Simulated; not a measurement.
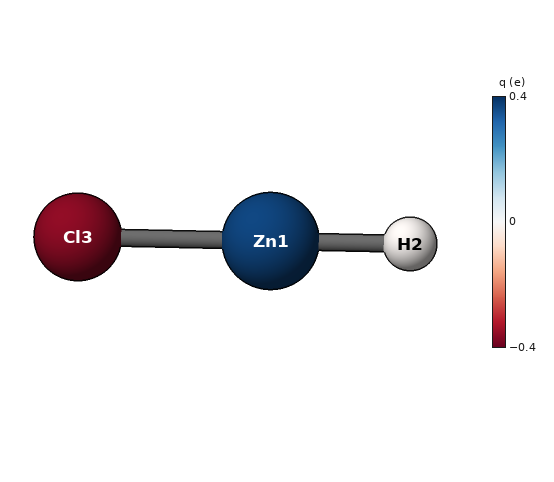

Atoms are coloured by their Mulliken charges. Computed geometry: PBE0-D4/def2-TZVP optimisation. Level of theory: RKS PBE0-D4/def2-TZVP.

List the Mulliken charges.

```
atom  value (e)
 Zn1       0.37
  H2      −0.01
 Cl3      −0.36
```

Mulliken values depend strongly on the basis set and can even reverse the polarity of a bond.

Run time: the PBE0-D4/def2-TZVP vibrational analysis behind this (3 atoms in its input) took 9 s of wall time on 4 threads of Arm Neoverse V2. The host was shared, so the time is rough. The program was a development build.
